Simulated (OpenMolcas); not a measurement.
**One shape, several levels: triplet HS−**

We compute a comparison of 3 runs (UHF/pcseg-0, UM06-2X/pcseg-0, USVWN5/pcseg-0) of triplet HS−. 

The results are computed with OpenMolcas 26.06.

1 further run of the same task is left out (it didn't finish).

**1. The structure to begin with**

The species is HS− (2 atoms), meant as a triplet with charge -1. As SMILES of the parent species, `[SH-]`. The shape is that of a PBE0-D4/def2-TZVPD optimisation. That shape belongs to the parent species and isn't relaxed for this state.

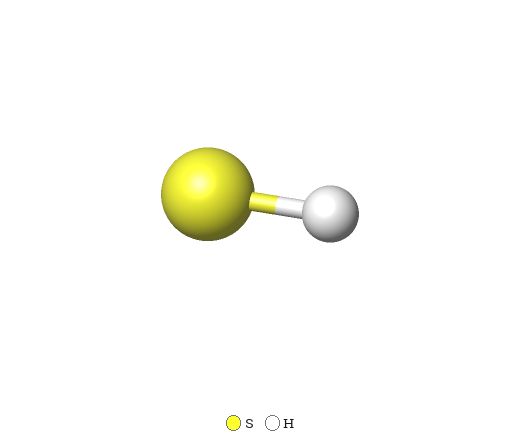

The structure, seen from a chosen angle (sulfur yellow, hydrogen white).

**2. The energy at UHF/pcseg-0 (run 1)**

input.xyz reads:

```xyz
2

S      0.574700    -0.187900     0.295500
H     -0.574700     0.187900    -0.295500
```

test.input reads:

```
>>> EXPORT MOLCAS_PRINT=2

&GATEWAY
 BasLib = $CurrDir
 Coord = input.xyz
 Basis = pcseg-0
 Group = NoSym

&SEWARD

&SCF
 UHF
 Charge = -1
 Spin = 3
 Thresholds = 1e-10 1e-07 1e-07 1e-05
 PrOrbitals = 1 1
```

The basis set pcseg-0 is read from a file made from the Basis Set Exchange's data (not shown).

On the command line:

```bash
export MOLCAS_MEM=1860
pymolcas test.input > test.log
```

What it wrote:

```text
--- Start Module: gateway ---
[...]
--- Stop Module: gateway /rc=_RC_ALL_IS_WELL_ ---
--- Start Module: seward ---
[...]
      Basis functions           15
--- Stop Module: seward /rc=_RC_ALL_IS_WELL_ ---
[...]
--- Start Module: scf ---
[...]
       Convergence after  21 Iterations
[...]
::    Total SCF energy                               -397.4210592922
[...]
      Total spin, S                                     1.0004480898
[...]
      Total electronic charge=   18.000000
      Total            charge=   -1.000000
[...]
      Dipole Moment (debye):
      Origin of the operator (angstrom)=    0.5396   -0.1764    0.2774
                   X=  2.6115E+00               Y= -8.5385E-01               Z=  1.3428E+00           Total=  3.0581E+00
      Center of Charge (angstrom)
[...]
--- Stop Module: scf /rc=_RC_ALL_IS_WELL_ ---
[...]
```

Wall time 2.8 s (1 thread of Intel Xeon Platinum 8488C (Sapphire Rapids), shared host); peak memory 0.37 GiB.

**3. The energy at UM06-2X/pcseg-0 (run 2)**

input.xyz is that of step 2.

test.inp reads:

```
&GATEWAY
  BasLib=$CurrDir
  Coord=input.xyz
  Basis=pcseg-0
  Group=NoSym

&SEWARD
  GridInput
  Grid=UltraFine
  End of Grid

&SCF
  UHF
  Charge=-1
  Spin=3
  KSDFT=M062X
  Thresholds=1e-10 1e-07 1e-07 1e-05
  PrOrbitals=1 1
```

The basis set pcseg-0 is read from a file made from the Basis Set Exchange's data (not shown).

On the command line:

```bash
export MOLCAS_MEM=1860
pymolcas test.inp > test.log
```

What it wrote:

```text
--- Start Module: gateway ---
[...]
--- Stop Module: gateway /rc=_RC_ALL_IS_WELL_ ---
--- Start Module: seward ---
[...]
      Basis functions           15
--- Stop Module: seward /rc=_RC_ALL_IS_WELL_ ---
--- Start Module: scf ---
[...]
       Convergence after  48 Iterations
[...]
::    Total KS-DFT energy                            -398.1001260807
[...]
      Total spin, S                                     1.0002017260
[...]
      Total electronic charge=   18.000000
      Total            charge=   -1.000000
[...]
      Dipole Moment (debye):
      Origin of the operator (angstrom)=    0.5396   -0.1764    0.2774
                   X=  2.6954E+00               Y= -8.8129E-01               Z=  1.3859E+00           Total=  3.1564E+00
      Center of Charge (angstrom)
[...]
--- Stop Module: scf /rc=_RC_ALL_IS_WELL_ ---
[...]
```

Wall time 17 s (1 thread of Intel Xeon Platinum 8488C (Sapphire Rapids), shared host); peak memory 0.37 GiB.

**4. The energy at USVWN5/pcseg-0 (run 3)**

input.xyz is that of step 3.

test.input reads:

```
* HS Kohn-Sham DFT

&GATEWAY
  BASLIB=$CurrDir
  COORD=input.xyz
  BASIS=pcseg-0
  GROUP=NoSym

&SEWARD
  GRIDINPUT
  Grid=UltraFine
  End of Grid

&SCF
  UHF
  CHARGE=-1
  SPIN=3
  KSDFT=SVWN5
  THRESHOLDS=1e-10 1e-07 1e-07 1e-05
  PRORBITALS=1 1
```

The basis set pcseg-0 is read from a file made from the Basis Set Exchange's data (not shown).

On the command line:

```bash
export MOLCAS_MEM=1860
pymolcas test.input > test.log
```

What it wrote:

```text
--- Start Module: gateway ---
[...]
--- Stop Module: gateway /rc=_RC_ALL_IS_WELL_ ---
--- Start Module: seward ---
[...]
      Basis functions           15
--- Stop Module: seward /rc=_RC_ALL_IS_WELL_ ---
--- Start Module: scf ---
[...]
       Convergence after  27 Iterations
[...]
::    Total KS-DFT energy                            -396.7461261577
[...]
      Total spin, S                                     1.0000362633
[...]
      Total electronic charge=   18.000000
      Total            charge=   -1.000000
[...]
      Dipole Moment (debye):
      Origin of the operator (angstrom)=    0.5396   -0.1764    0.2774
                   X=  2.7205E+00               Y= -8.8947E-01               Z=  1.3988E+00           Total=  3.1857E+00
      Center of Charge (angstrom)
[...]
--- Stop Module: scf /rc=_RC_ALL_IS_WELL_ ---
[...]
```

It took 4.8 s on 1 thread of Intel Xeon Platinum 8488C (Sapphire Rapids), shared host; peak memory 0.37 GiB.

**5. Overview of the runs**

```tsv
run	level	integration grid	energy (Eh)	HOMO energy (eV)	⟨S²⟩	wall time
1	UHF/pcseg-0	–	-397.421059	3.72	2.001	2.8 s
2	UM06-2X/pcseg-0	UltraFine	-398.100126	5.69	2.001	17 s
3	USVWN5/pcseg-0	UltraFine	-396.746126	7.53	2.000	4.8 s
```

**6. Outcome**

| quantity | value |
| --- | --- |
| run 3: total energy | -396.74613 Eh |
| run 3: HOMO energy (highest over α and β) | 7.53 eV |
| run 3: ⟨S²⟩ | 2.000 |

Totals of different functionals can't be ranked against each other. In runs 1, 2, 3 the HOMO lies above zero, so the outermost electron may be held by the basis alone. All runs together took 25 s, the longest 17 s.
